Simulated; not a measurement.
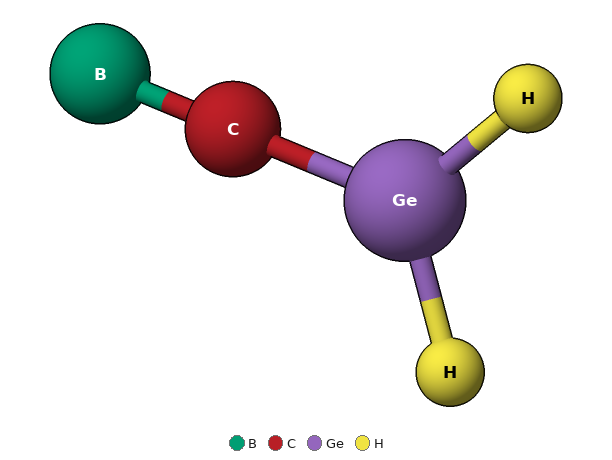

(Drawn from a calculation with the program.)

A ball-and-stick model of a molecule. Every bond is drawn as one stick, whatever its order.

Charge 0, doublet.

Description:

It has 5 atoms: 1 carbon, 2 hydrogen, 1 boron and 1 germanium (CH2BGe). It is an open-shell species. All atoms lie on one plane. Coordination: 1 C linear; 1 Ge trigonal planar.

The PBE0-D4/def2-TZVP relaxation behind this (5 atoms in its input) took 77 s on 2 threads of Arm Neoverse V2. The host was shared, so the time is rough. The program was a development build.
